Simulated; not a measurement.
## Run report: W3Si5, single-point calculation (part 1 of 2)

The run: single-point calculation of W3Si5 (disordered cell, 24 atoms in the cell). Method and program: DFT PBE, scalar-relativistic, plane waves, PAW, no spin polarisation.

It belongs to a series of runs on one base structure; here: last frame at 3540 K on a finer mesh. Figures and captions count atoms from 1; the log counts them from 0 in places.

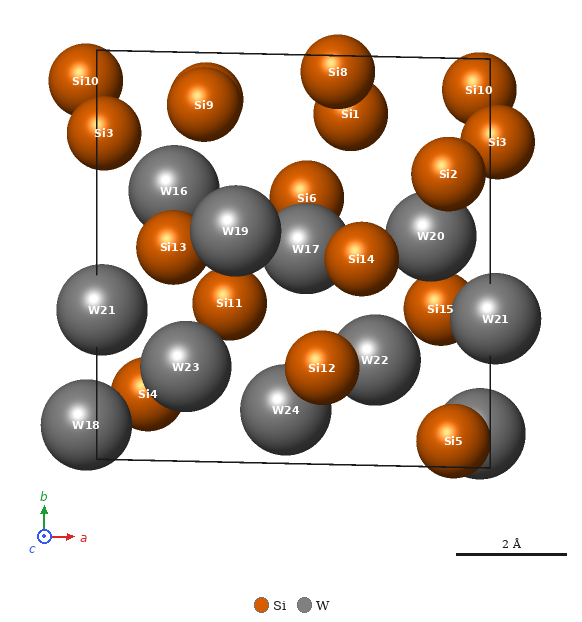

Fig. 1: The structure (spheres-only view of the cell of the calculation, along the c axis; atoms are numbered from 1 in the order of the input). An atom can appear more than once, as a periodic image.

Key numbers

| quantity | value |
| --- | --- |
| outcome | converged |
| electrons treated | 186 |
| free energy | −102984.8153 eV |
| Fermi energy | 13.065 eV |
| gap on the k-point mesh | none (metallic) |
| pressure | 4.77 GPa |
| largest force (length of the vector) | 7.169 eV/Å |
| hardware | 2 threads of AMD EPYC (Zen 3), 189 GiB of memory available, shared host |
| wall time | 2.5 min (CPU time 4.8 min) |
| peak memory | 1.2 GiB |

Notes

Spin–orbit coupling is left out, which matters for W.

Input file
```yaml
crystal:
  lattice:
    - [7.204199, -0.081882, 0.007051]
    - [-0.081882, 7.490234, 0.162359]
    - [0.007051, 0.162359, 7.495186]
  atoms:
    - { symbol: Si, position: [0.6455330861, 0.8584088179, 0.4848694241] }
    - { symbol: Si, position: [0.8938803699, 0.7164931397, 0.9114086918] }
    - { symbol: Si, position: [0.018674572, 0.7975500637, 0.6603913385] }
    - { symbol: Si, position: [0.1298859698, 0.1622165501, 0.1087199262] }
    - { symbol: Si, position: [0.9067023586, 0.0638857397, 0.7808693929] }
    - { symbol: Si, position: [0.5339736809, 0.6509973015, 0.050752214] }
    - { symbol: Si, position: [0.2778972729, 0.8854166203, 0.3687769459] }
    - { symbol: Si, position: [0.6127047813, 0.9605422345, 0.7523783077] }
    - { symbol: Si, position: [0.2730321139, 0.8731224363, 0.8245160496] }
    - { symbol: Si, position: [0.9722939857, 0.9247687802, 0.1420855661] }
    - { symbol: Si, position: [0.3378924632, 0.388666329, 0.1043816594] }
    - { symbol: Si, position: [0.5727874868, 0.2361248038, 0.9452586024] }
    - { symbol: Si, position: [0.1950949821, 0.5220731074, 0.4360946411] }
    - { symbol: Si, position: [0.6733316719, 0.5039923776, 0.7521026481] }
    - { symbol: Si, position: [0.8746619702, 0.3873622092, 0.2201628766] }
    - { symbol: W, position: [0.1966837224, 0.6606911341, 0.1322625593] }
    - { symbol: W, position: [0.5321525467, 0.5266182943, 0.3664503483] }
    - { symbol: W, position: [0.9738015293, 0.0832603892, 0.4218702173] }
    - { symbol: W, position: [0.3530048393, 0.5659070401, 0.7267417948] }
    - { symbol: W, position: [0.8490664796, 0.5643238966, 0.4665163009] }
    - { symbol: W, position: [0.01345796, 0.3655511013, 0.9337344041] }
    - { symbol: W, position: [0.7075108718, 0.2577521689, 0.5385786309] }
    - { symbol: W, position: [0.2264477969, 0.2316212784, 0.7261463597] }
    - { symbol: W, position: [0.480510093, 0.1311145324, 0.2611380053] }
basis:
  ecutwfc: 420
kpoints:
  mp_grid: { grid: [3, 3, 3] }
hamiltonian:
  xc: pbe
scf:
  occupations: { method: fermi_dirac, width: 0.3051 }
output:
  forces: true
  stress: true
  eigenvalues: true
  populations: true
  write_density: true
  write_potential: true
  elf: true
  volumetric_format: npy
```

Run as:
```bash
dft run input.yaml --threads 2 --pin off --max-ram 5120MiB --backend cpu --events-out ev --progress --plain --runs-dir out
```

Log
```
band count auto-derived: 127 (N_el = 186.0; filled up to band 93; 117 by the electrons, moments and atoms)
Engine: dft, x86_64-unknown-linux-gnu
Pseudopotentials: kind: paw
Pseudopotential: Si, paw, valence charge 4, recommended cutoff 420 eV (normal), Si.paw
Pseudopotential: W, paw, valence charge 14, recommended cutoff 420 eV (normal), W.paw
Functional definition: PBE
  parameter kappa = 0.804
  parameter beta = 0.06672455060314922
  exchange = pbe_x(kappa = kappa, mu = beta*pi^2/3)
  correlation = pbe_c(beta = beta)
Crystal: 24 atoms, lattice volume = 404.208 Å³
Basis set: ecut = 420 eV, 7905 PW (Γ), exchange–correlation on 100×108×108 points (8 copies of the dense FFT grid, shifted against one another)
Bands: 127, of which v1, the nominal top of the filled ones, is band 93 counted from 1 (92 counted from 0)
Symmetry: 1 space group operations
Space group: P1 (ITA 1), of the structure as read, at distance tolerance 7.4e-5 Å
k-points: 14 of 27 (time reversal used)
Non-local potential: Si, projectors of the file, l = 0: 2, l = 1: 2, l = 2: 2
Non-local potential: W, projectors of the file, l = 0: 3, l = 1: 2, l = 2: 2, l = 3: 1
PAW form: soft (Blöchl's): semilocal exchange-correlation on the pseudo side does not see the compensation charge
PAW one-centre angular grid: Si, 110 points (default); XC on 64 Gauss nodes
PAW one-centre angular grid: W, 590 points (default); XC on 64 Gauss nodes
Initial density: superposition of atomic densities (neutral atoms: chi_scale 0, normalization atom), corrected by the library's trained network
Initial wavefunctions: pseudopotential atomic-orbital guess
Functional: x = pbe(κ = 0.804, μ = 0.2195149727645171), c = pbe(β = 0.06672455060314922)
SCF iter   1: F=—  HF=-102984.857590 eV  |F-HF|=—  |Δ(HF+E_count)|=         —  Δρ=6.87e-3  dr2=5.22e-1  ethr=1.77e-3  ⟨swp⟩=5.9  Hψ=7759  notcnv=0
preconditioner: auto → Kerker (q_TF=auto, 2.397 Å⁻¹)  [metal: Δε(μ)=0.010 eV  Ē_g=6.555 eV  σ=0.305 eV  W_gap=0.01  n_scr=84 (ndim 8)  ℏωp=19.7 eV  f_vac=0.000  D(μ)=15.33/eV (n_scr^D=124)]
SCF iter   2: F=—  HF=-102984.829710 eV  |F-HF|=—  |Δ(HF+E_count)|=   2.79e-2  Δρ=3.77e-3  dr2=1.65e-1  ethr=2.81e-4  ⟨swp⟩=1.0  Hψ=2058  notcnv=0
SCF iter   3: F=—  HF=-102984.816380 eV  |F-HF|=—  |Δ(HF+E_count)|=   1.33e-2  Δρ=5.71e-4  dr2=2.76e-3  ethr=8.85e-5  ⟨swp⟩=1.0  Hψ=1778  notcnv=0
SCF iter   4: F=—  HF=-102984.816312 eV  |F-HF|=—  |Δ(HF+E_count)|=   6.83e-5  Δρ=2.04e-4  dr2=2.92e-4  ethr=1.49e-6  ⟨swp⟩=2.0  Hψ=2373  notcnv=0
SCF iter   5: F=—  HF=-102984.816288 eV  |F-HF|=—  |Δ(HF+E_count)|=   2.38e-5  Δρ=4.71e-5  dr2=2.34e-5  ethr=1.57e-7  ⟨swp⟩=2.4  Hψ=2702  notcnv=0
SCF iter   6: F=—  HF=-102984.815313 eV  |F-HF|=—  |Δ(HF+E_count)|=   9.76e-4  Δρ=1.64e-5  dr2=3.21e-6  ethr=1.26e-8  ⟨swp⟩=2.4  Hψ=2718  notcnv=0
SCF iter   7: F=—  HF=-102984.815313 eV  |F-HF|=—  |Δ(HF+E_count)|=   7.80e-8  Δρ=4.73e-6  dr2=2.58e-7  ethr=1.72e-9  ⟨swp⟩=2.3  Hψ=2313  notcnv=0
SCF iter   8: F=-102984.815313 eV  HF=-102984.815313 eV  |F-HF|=2.50e-9  |Δ(HF+E_count)|=   1.64e-8  Δρ=1.30e-6  dr2=1.36e-8  ethr=5.38e-11  ⟨swp⟩=12.0  Hψ=12586  notcnv=0
SCF 1 converged in 8 iterations: F = -102984.815313 eV  dr2 = 1.36e-8
  greatest PAW one-centre occupation: 1.000 electrons in one spin orbital (limit 2), on the W atom at site 23 (counted from 0), in its partial waves of l = 0
```

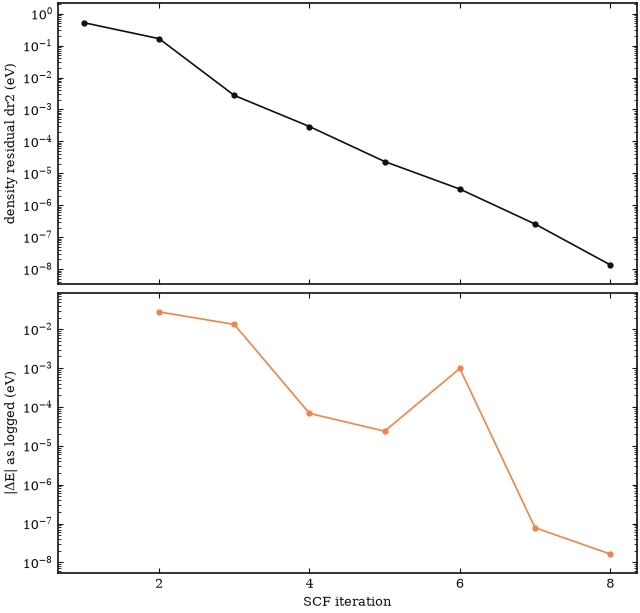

Fig. 2: Convergence of the self-consistent field: density residual dr2 and size of the energy change against the SCF iteration. The residual falls at every step.

```
SCF converged after 8 iterations
Free energy (F): -102984.815313 eV
Harris-Foulkes:  -102984.815313 eV  (|F-HF|=2.50e-9)
Internal energy: -102980.110221 eV  (E = F + TS)
E sigma→0 (E₀):  -102982.462767 eV
Entropy (-TS):   -4.705092 eV (-196.045 meV/atom)
Fermi energy:    13.065213 eV
--- Per-component energies (eV) ---
  E_band       = -1445.234605
  E_kinetic    = 4681.959777
  E_local      = -11997.059285  (includes V_loc(G=0)·N_el)
  E_nonlocal   = 410.803836
  E_hartree    = 4740.322692
  E_xc         = -3234.499811
  E_vxc        = -2856.185350  (∫ρ·V_xc dr)
  E_paw        = -84756.418871  (= ΣΔE_a)
  E_vpaw       = -1165.403837  (= ΣTr[D̂ρ^β])
  E_aug_tail   = -0.000428  (compensation charges beyond the density's cutoff)
  E_ewald      = -12825.218132
  E_smearing   = -4.705092  (= −TS)
  E_closure    = -0.000000  (closes the sum)
  Σ components = -102984.815313   (vs F -102984.815313, Δ=0.00e0)
--- Forces (eV/Å), atoms counted from 1 ---
  atom   1  Si     0.20425461    -0.15546311    -2.41714395
  atom   2  Si    -1.29440099    -1.12655355     3.03934287
  atom   3  Si     1.19695197     0.10547219    -4.08332405
  atom   4  Si     3.08814125    -2.10239050     2.92818977
  atom   5  Si     1.33059898     1.53173138     0.49067841
  atom   6  Si     0.84019545     1.19887145    -0.87771949
  atom   7  Si    -0.22312933    -0.60817087     0.13644072
  atom   8  Si    -2.29979949     0.33117965     1.97962372
  atom   9  Si     1.22384011     1.03179217     1.47289963
  atom  10  Si    -2.04696301    -3.56156347     0.12526069
  atom  11  Si     0.80391238    -0.61765488    -0.37280245
  atom  12  Si     0.59908418    -0.56865972    -0.96636674
  atom  13  Si    -0.31070075    -0.56029804     0.90892647
  atom  14  Si     1.23041512     0.27104440     1.06411708
  atom  15  Si    -0.63016381    -1.37181561     0.16391103
  atom  16  W     -1.71559346     2.24392696    -1.27417034
  atom  17  W     -1.50387988    -0.19018624    -0.56551849
  atom  18  W      0.52298838    -0.43377726     1.19315768
  atom  19  W     -1.68253521    -0.46657497     1.20703898
  atom  20  W      2.55152287     2.56000530     1.33950350
  atom  21  W     -2.59557002     4.93270483    -4.50853490
  atom  22  W     -1.51192311    -2.36940181     0.17306155
  atom  23  W      1.40986374    -1.13746922    -1.60436032
  atom  24  W      0.81287875     1.06328994     0.44780428
  max |Σ_I F_I| component: 3.90e-5 eV/Å
--- Stress (GPa, compression-positive) ---
        4.556203      -0.126370      -1.979731
       -0.126370       6.536220       0.907159
       -1.979731       0.907159       3.232270
  P = ⅓ Tr σ = 4.7749 GPa (47.749 kbar)
--- Band table (eV; the first three rows and the last of 14) ---
  k-point 0: bands = ["-60.9284", "-60.8109", "-60.7812", "-60.7588", "-60.7432", "-60.6828", "-60.5290", "-60.4463", "-60.4410", "-25.7843", "-25.6425", "-25.4981", "-25.4158", "-25.3628", "-25.2384", "-25.1945", "-25.1521", "-25.1446", "-25.0802", "-25.0601", "-25.0292", "-24.9837", "-24.9812", "-24.9476", "-24.9409", "-24.8959", "-24.8913", "-24.8600", "-24.8525", "-24.8086", "-24.7893", "-24.7157", "-24.5645", "-24.5189", "-24.4175", "-24.3494", "0.2461", "1.7179", "2.4687", "2.9639", "3.2741", "3.7730", "4.0541", "4.4253", "4.6396", "4.8912", "5.2452", "5.5670", "6.2415", "6.4478", "6.7430", "7.3014", "7.5817", "7.7119", "7.9318", "8.0265", "8.2912", "8.3247", "8.5280", "8.6686", "8.7906", "8.9292", "9.1365", "9.2419", "9.4538", "9.6926", "9.7344", "10.0287", "10.2247", "10.2958", "10.3584", "10.5294", "10.5504", "10.6622", "10.7513", "10.8409", "10.9907", "11.0485", "11.1221", "11.2137", "11.2294", "11.4273", "11.8126", "11.9742", "12.0336", "12.1312", "12.3052", "12.4345", "12.5300", "12.6406", "12.7556", "12.8495", "12.9497", "13.0775", "13.2930", "13.4448", "13.6458", "13.7425", "13.9417", "13.9979", "14.0260", "14.1848", "14.3239", "14.4171", "14.4747", "14.7791", "14.8427", "14.8968", "15.1435", "15.2494", "15.3565", "15.4349", "15.4754", "15.5670", "15.8630", "15.9895", "16.0420", "16.2008", "16.3619", "16.5084", "16.6647", "16.7310", "16.8846", "16.9619", "17.1615", "17.4627", "17.5450"]
```
